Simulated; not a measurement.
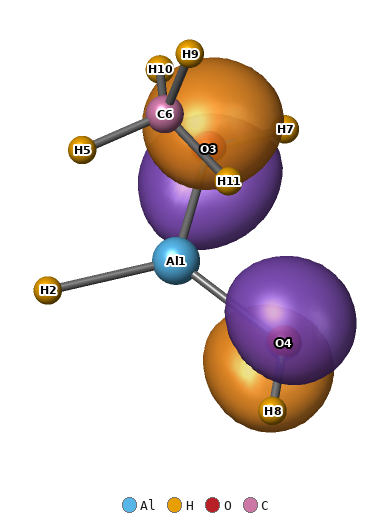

AlH3O2···CH4. The HOMO−1 at ±0.15 Å⁻³ᐟ² (orange and purple are the two phases), seen at an oblique angle.

The reactant side of a reaction path; geometry: PBE0-D4/def2-TZVP.

All numbers below come from an electronic-structure code, RKS PBE0-D4/def2-TZVPP.

```tsv
atom	x (Å)	y (Å)	z (Å)
Al	0.2076	1.3498	-0.1316
H	1.7696	1.3222	0.0388
O	-0.4399	1.3133	-1.6944
O	-0.8599	1.5589	1.1723
H	1.2986	-1.6787	0.4033
C	0.2583	-1.7092	0.0814
H	-1.3772	1.3837	-1.8681
H	-0.5708	1.6529	2.0778
H	-0.0862	-2.7429	0.0579
H	0.1680	-1.2926	-0.9243
H	-0.3681	-1.1574	0.7870
```

### Describe this orbital and give its energy.

Its weight (Hirshfeld) is mainly on O3 (about 45 %) and O4 (about 35 %); largely a combination of lone pairs on O3 and O4. Its energy is −8.89 eV.

Cost: the PBE0-D4/def2-TZVPP run behind this (11 atoms in its input) took 1.9 s of wall time on 4 threads of Arm Neoverse V1. The host was shared, so the time is rough. The program was a development build.
